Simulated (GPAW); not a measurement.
# rock-salt (TiN)₁₋ₓ(TaN)ₓ at x = 1: the N K absorption edge, part 2 of 2

Aim: the N K edge in rock-salt (TiN)₁₋ₓ(TaN)ₓ at x = 1, one member of a composition series.

GPAW 26.7.0; X-ray absorption from dipole matrix elements to empty bands, plane-wave PAW LDA.

So far. Step 2 (The field without a hole): The mesh shows no gap, so the system is treated as a metal and the core electron is put at the Fermi level (neutral cell).

**4. Spectrum with XCH, N atom 2**

The holes are 6.1 Å apart. In GPAW the data set carries the hole's charge, so charge=0 means a charged cell and charge=-1 a neutral one. The excited electron is kept in the cell, where it fills the lowest empty states and screens the hole. After the field has converged, empty bands are computed with the density fixed and the dipole matrix elements are summed.

The absorber has 6 Ta at 2.17 Å (octahedral).

File xas.py:

```python
import numpy as np
from ase import Atoms
from ase.parallel import parprint, paropen
from gpaw import GPAW, PW, FermiDirac, Mixer, MixerDif, setup_paths
from gpaw.test import gen
setup_paths.insert(0, '.')
gen('N', name='fch1s', xcname='LDA', corehole=(1, 0, 1), write_xml=True)
from gpaw.mpi import world
world.barrier()

atoms = Atoms('TaNTaNTaNTaNTaNTaNTaNTaN',
    cell=[[0, 4.34, 4.34],
     [4.34, 0, 4.34],
     [4.34, 4.34, 0]],
    scaled_positions=[[0, 0, 0],
     [0.75, 0.25, 0.25],
     [0, 0, 0.5],
     [0.75, 0.25, 0.75],
     [0, 0.5, 0],
     [0.75, 0.75, 0.25],
     [0, 0.5, 0.5],
     [0.75, 0.75, 0.75],
     [0.5, 0, 0],
     [0.25, 0.25, 0.25],
     [0.5, 0, 0.5],
     [0.25, 0.25, 0.75],
     [0.5, 0.5, 0],
     [0.25, 0.75, 0.25],
     [0.5, 0.5, 0.5],
     [0.25, 0.75, 0.75]],
    pbc=True)
atoms.calc = calc = GPAW(legacy_gpaw=True, mode=PW(500, force_complex_dtype=True), xc='LDA', setups={1: 'fch1s'},
    kpts={'size': (5, 5, 5), 'gamma': True}, occupations=FermiDirac(0.1),
    charge=-1, mixer=Mixer(0.1, 5, 50), maxiter=150,
    convergence={'density': 0.0001, 'eigenstates': 1e-6}, txt='scf.txt')
energy = atoms.get_potential_energy() + calc.get_reference_energy()
ef = calc.get_fermi_level()
out = dict(energy=energy, fermi=ef, forces=atoms.get_forces().tolist())
parprint(f'all-electron energy {energy:.4f} eV, Fermi level {ef:.4f} eV')
ev = np.array([[calc.get_eigenvalues(k, s) for k in range(len(calc.get_ibz_k_points()))] for s in range(calc.get_number_of_spins())])
out['homo'], out['lumo'], out['counts'] = ev[ev < ef].max(), ev[ev > ef].min(), sorted(set((ev < ef).sum((0, 2)).tolist()))
out['filled'] = (ev[:, 0] < ef).sum(1).tolist()

from ase.units import Ha
from gpaw.xas import dipole_matrix_elements
nb = int(calc.get_number_of_electrons() / 2) + 126
top, nb = nb, nb + 8 + nb // 12
nscf = calc.fixed_density(kpts={'size': (6, 6, 6), 'gamma': True}, nbands=nb,
    convergence={'bands': top, 'eigenstates': 5e-3}, maxiter=60, txt='nscf.txt')
cell = atoms.cell.array
ops = [cell.T @ U.T @ np.linalg.inv(cell.T) for U in nscf.wfs.kd.symmetry.op_scc]
E = np.arange(-6, 30, 0.1)
fwhm = np.interp(E, [4, 25], [0.9, 3.5])
Y, X, zero, highest = 0, 0, 1e9, 1e9
for spin in range(nscf.get_number_of_spins()):
    wfs = nscf.wfs
    mine = wfs.bd.get_slice()  # this rank's bands
    A = dipole_matrix_elements(wfs.setups[1])
    eps = np.zeros((wfs.kd.nibzkpts, nb))
    d = np.zeros((3, A.shape[1], wfs.kd.nibzkpts, nb), complex)
    for kpt in wfs.kpt_u:
        if kpt.s == spin and 1 in kpt.P_ani:
            eps[kpt.k, mine] = kpt.eps_n * Ha
            d[:, :, kpt.k, mine] = (kpt.weight * wfs.nspins / 2) ** 0.5 * np.inner(A, kpt.P_ani[1])
    world.sum(eps)
    world.sum(d)
    T = np.einsum('amkn,bmkn->abkn', d, d.conj()).real
    T = sum(np.einsum('ai,ijkn,bj->abkn', R, T, R) for R in ops) / len(ops)
    empty = eps > ef
    zero, highest = min(zero, eps[empty].min()), min(highest, eps[:, top - 1].min())
    lines = [(eps, T, empty)] if spin == 0 else lines + [(eps, T, empty)]
for eps, T, empty in lines:
    f = np.einsum('aakn->akn', T).reshape(3, -1)
    x = eps.ravel() - zero
    w = np.interp(x, E, fwhm) / 2.35482
    g = np.exp(-0.5 * ((E[:, None] - x) / w) ** 2) / (w * (2 * np.pi) ** 0.5)
    Y = Y + (f * empty.ravel()) @ g.T
    X = X + (f * ~empty.ravel()) @ g.T
out.update(E=E.round(2).tolist(), xas=Y.tolist(), xes=X.tolist(), zero=zero, valid=highest - zero, nk=len(eps), nb=nb)
for i in range(0, len(E), 10):
    parprint(f'{E[i]:7.2f}', *(f'{v:10.3e}' for v in Y[:, i]))
import json
with paropen('out.json', 'w') as f:
    json.dump(out, f)
```

Launch:

```sh
$ OMP_NUM_THREADS=1 mpirun -n 4 gpaw python xas.py
```

Numbers of over 12 decimals in the logs are rounded to 6 here.

The log of the run:

```text
Input parameters:
  charge: -1
  convergence: {density: 0.0001,
                eigenstates: 1e-06}
  kpts: {gamma: True,
         size: (5, 5, 5)}
  maxiter: 150
  mixer: {backend: pulay,
          beta: 0.1,
          method: separate,
          nmaxold: 5,
          weight: 50}
  mode: {ecut: 500.0,
         force_complex_dtype: True,
         name: pw}
  occupations: {fixmagmom: False,
                name: fermi-dirac,
                width: 0.1}
  setups: {1: fch1s}

Initialize ...

[... PAW data sets ...]

Reference energy: -3402728.811954  # eV

Spin-paired calculation

[... convergence settings ...]
Symmetries present (total): 8
  [... symmetry matrices ...]

125 k-points: 5 x 5 x 5 Monkhorst-Pack grid
18 k-points in the irreducible part of the Brillouin zone
       k-points in crystal coordinates                weights
   0:     0.00000000    0.00000000    0.00000000          1/125
   1:     0.00000000    0.20000000    0.20000000          2/125
   2:     0.00000000    0.40000000    0.40000000          2/125
   3:     0.20000000   -0.40000000   -0.40000000          4/125
   4:     0.20000000    0.20000000    0.00000000          4/125
   5:     0.20000000    0.20000000    0.20000000          8/125
   6:     0.20000000    0.40000000   -0.40000000          8/125
   7:     0.20000000    0.40000000    0.20000000          8/125
   8:     0.20000000    0.40000000    0.40000000          8/125
   9:     0.40000000   -0.20000000   -0.40000000          8/125
          ...
  17:     0.40000000    0.40000000    0.40000000          8/125

Wave functions: Plane wave expansion
  Cutoff energy: 500.000 eV
  Number of coefficients (min, max): 4111, 4161
  Pulay-stress correction: 0.000000 eV/Ang^3 (de/decut=0.000000)
  Using FFTW library
  Wavefunction extrapolation:
    Improved wavefunction reuse through dual PAW basis

Occupation numbers: Fermi-Dirac:
  width: 0.1000  # eV

Eigensolver
   Davidson(niter=2)

Densities:
  Coarse grid: 32*32*32 grid
  Fine grid: 64*64*64 grid
  Total Charge: 0.000000

Density mixing:
  Method: separate
  Backend: pulay
  Linear mixing parameter: 0.1
  old densities: 5
  Width of damping distribution: 1.1
  Damping of long wavelength oscillations: 50

[... Hamiltonian set-up ...]
Number of atoms: 16
Number of atomic orbitals: 136
Number of bands in calculation: 91
Number of valence electrons: 145
Bands to converge: occupied

... initialized

Initializing position-dependent things.

Density initialized from atomic densities
Creating initial wave functions:
  91 bands from LCAO basis set

                           N
                    N
                      N

               N    Ta    N
              Ta   N
               Ta   N
        Ta    N    Ta

            Ta
              Ta
       Ta

Atomic positions and initial magnetic moments

Positions:
   0 Ta     0.000000    0.000000    0.000000    ( 0.0000,  0.0000,  0.0000)
   1 N      2.170000    4.340000    4.340000    ( 0.0000,  0.0000,  0.0000)
   2 Ta     2.170000    2.170000    0.000000    ( 0.0000,  0.0000,  0.0000)
   3 N      4.340000    6.510000    4.340000    ( 0.0000,  0.0000,  0.0000)
   4 Ta     2.170000    0.000000    2.170000    ( 0.0000,  0.0000,  0.0000)
   5 N      4.340000    4.340000    6.510000    ( 0.0000,  0.0000,  0.0000)
   6 Ta     4.340000    2.170000    2.170000    ( 0.0000,  0.0000,  0.0000)
[...]
13 N      4.340000    2.170000    4.340000    ( 0.0000,  0.0000,  0.0000)
  14 Ta     4.340000    4.340000    4.340000    ( 0.0000,  0.0000,  0.0000)
  15 N      6.510000    4.340000    4.340000    ( 0.0000,  0.0000,  0.0000)

Unit cell:
           periodic     x           y           z      points  spacing
  1. axis:    yes    0.000000    4.340000    4.340000    32     0.1566
  2. axis:    yes    4.340000    0.000000    4.340000    32     0.1566
  3. axis:    yes    4.340000    4.340000    0.000000    32     0.1566

  Lengths:   6.137687   6.137687   6.137687
  Angles:   60.000000  60.000000  60.000000

Effective grid spacing dv^(1/3) = 0.1709

iter:   1  -206.918716
iter:   2  -196.617722   -0.51  -1.03
iter:   3  -188.051066   -0.11  -1.15
iter:   4  -188.117106   -0.90  -1.47
iter:   5  -188.148436   -1.58  -1.56
iter:   6  -188.183255c  -1.34  -1.67
iter:   7  -188.082577   -2.19  -2.33
iter:   8  -188.080673   -3.05  -2.38
iter:   9  -188.063196c  -2.57  -2.46
iter:  10  -188.061732c  -3.77  -2.94
iter:  11  -188.061108c  -3.58  -3.01
iter:  12  -188.060338c  -4.53  -3.24
iter:  13  -188.060292c  -4.36  -3.47
iter:  14  -188.060297c  -4.87  -3.46
iter:  15  -188.060209c  -5.50  -3.80
iter:  16  -188.060245c  -5.46  -3.84
iter:  17  -188.060243c  -6.13c -4.58c

Converged after 17 iterations.

Dipole moment: (-0.193606, 0.000000, 0.000000) |e|*Ang

Energy contributions relative to reference atoms: (reference = -3402728.811954)

Kinetic:       +162.717190
Potential:     -154.371015
External:        +0.000000
XC:            -193.665492
Entropy (-ST):   -0.186707
Local:           -2.647572
SIC:             +0.000000
--------------------------
Free energy:   -188.153596
Extrapolated:  -188.060243

Showing only first 2 kpts
 Kpt  Band  Eigenvalues  Occupancy
  0    70     15.90109    1.52571
  0    71     15.90109    1.52571
  0    72     17.43935    0.00000
  0    73     17.59160    0.00000

  1    70     16.07380    0.72769
  1    71     16.37507    0.05470
  1    72     16.85882    0.00045
[...]
Fermi level: 16.01793

No gap
No difference between direct/indirect transitions

Forces in eV/Ang:
  0 Ta   -0.93751    0.00000    0.00000
  1 N     0.00000    0.00000    0.00000
  2 Ta    0.00000    0.93751    0.00000
  3 N    -0.00000    0.00000    0.00000
  4 Ta    0.00000    0.00000    0.93751
  5 N    -0.00000    0.00000    0.00000
  6 Ta    0.00000   -0.00000   -0.00000
[...]
13 N    -0.00000   -0.00000    0.00000
 14 Ta    0.93751    0.00000    0.00000
 15 N    -0.00000    0.00000    0.00000
Scalar-relativistic atomic LDA calculation for N (Nitrogen, Z=7)
Core hole in 1s state (1s occupation: 1.0)
300 radial gridpoints.
|------------------------------------------------|
|------------------------------------------------|
[... the atom generator's iteration count ...]

Energy contributions:
-------------------------
Kinetic:      +38.530757
XC:            -4.452581
Potential:    -72.816894
-------------------------
Total:        -38.738717

state      eigenvalue         ekin         rmax
-----------------------------------------------
1s^1.0 :   -16.643762    23.347388        0.145
2s^2.0 :    -1.332146     3.154276        0.915
2p^3.0 :    -0.925852     2.958273        0.782
-----------------------------------------------
(units: Bohr and Hartree)

Generating PAW setup
Kinetic energy of the core from tauc = 23.362075
Cutoffs:
rc(s)=1.140
rc(p)=1.000
rc(d)=1.090
rc(vbar)=1.120
rc(comp)=1.090
rc(nct)=1.140

Kinetic energy of the core states: 23.347388
Charge: 1.0
Core electrons: 1.0
Valence electrons: 5.0
Pseudo-core charge: 0.003881
Shape function alpha=8.417
Pseudo-electron charge 4.904142
state    eigenvalue         norm
--------------------------------
2s(2) :    -1.332146     1.098259
*s    :    -0.332146
2p(3) :    -0.925852     0.901248
*p    :     0.074148
*d    :     0.000000
--------------------------------

Diagonalizing with gridspacing h=0.050

state   all-electron     PAW
-------------------------------
2s:      -1.332146    -1.333594
2p:      -0.925852    -0.929974
*d:                   -0.063788
*f:                   -0.013854
-------------------------------
all-electron energy -3402916.8722 eV, Fermi level 16.0179 eV
[...]
27.00  1.621e-04  1.621e-04  1.621e-04
  28.00  1.843e-04  1.843e-04  1.843e-04
  29.00  1.727e-04  1.727e-04  1.727e-04
```

Elapsed: 6.1 min, on 4 MPI ranks of Intel Xeon at 2.50GHz (Skylake/Cascade Lake), shared host; peak memory 0.57 GiB.

The N K spectrum, N atom 2, excited-electron core hole (neutral cell) (energy from the lowest empty level; intensity scaled to a mean of 1 over the first 20 eV):

```csv
E (eV),intensity
-2.0,0.00
-0.5,0.06
1.0,2.03
2.5,1.24
4.0,1.28
5.5,1.65
7.0,1.97
8.5,1.30
10.0,1.20
11.5,0.63
13.0,0.43
14.5,0.50
16.0,0.50
17.5,0.17
19.0,0.19
20.5,0.39
22.0,0.47
23.5,0.66
25.0,0.89
26.5,1.20
28.0,1.52
29.5,1.27
```

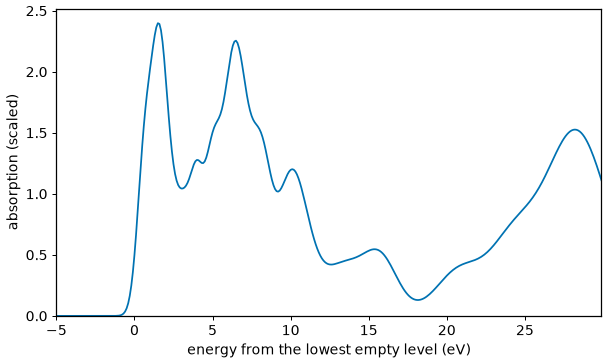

The N K edge, N atom 2, excited-electron core hole (neutral cell): main maxima at 1.5, 6.5 and 10.1 eV.

Main maxima below 24 eV (height): 1.5 eV (2.40), 6.5 eV (2.26), 10.1 eV (1.20) and 15.4 eV (0.55). A K edge sees empty p states; the first features are N p mixed into the empty d states of the Ta neighbours, and the broad ones above probably into the cations' higher empty bands.

The total-energy difference is 402.97 eV. One term is added: -7.76 eV, since the hole is spin-paired here and a spin-polarised one costs that much less in the free atom (computed apart). The photon energy is then 395.21 eV. The functional leaves an error in such absolute values: in the free atom LDA prices this hole 3.5 eV below PBE (computed apart), and PBE is itself good to a few eV.

**5. Summary of results**

```yaml
absorber_and_edge: N K, atom 2 of the ground-state input (counted from 1)
surroundings: 6 Ta at 2.17 Å (octahedral)
highest_intensity_below_16_ev: 1.5 eV above the zero, height 2.40
photon_energy_of_the_zero_with_the_added_terms: 395.2 eV (raw 403.0 eV; LDA puts this hole about 4 eV below PBE, itself good to a few eV)
```

**Reading.** The N K edge of atom 2, with 6 Ta at 2.17 Å (octahedral), has its highest intensity of the first 16 eV at 1.5 eV above the zero, near 397 eV in photon energy (LDA puts this hole about 4 eV below PBE, itself good to a few eV), 2.4 times the mean level of the first 20 eV (Gaussian full width 0.9 eV up to 4 eV, rising linearly to 3.5 eV at 25 eV). The holes are only 6.1 Å apart, so the shape is probably not converged with cell size; no larger cell was run here. Lifetime broadening is put in by hand, and intensities beyond about 20 eV depend on it and on the partial waves; weight that the partial waves miss at high energy is lost.

[Banner, clock and machine lines of the logs are left out without a mark of their own.]

[Logs are printed without paths, hosts, clocks, repeated set-up lines and the standing remarks that a program may print on its own settings, such as how far it seeks lower states.]

[Hosts, paths, dates, database ids (printed as entryN), source tags and the programs' standing remarks are cut or masked in the printed files.]

[Lists of maxima count a maximum above −3 eV only where it reaches 4 % of the highest in the window and stands out from its surroundings by 2 % of it (1.5 % where it reaches 55 %); shoulders and weaker maxima are passed over, and of the rest the first, up to two pre-edge ones and the few strongest are named.]
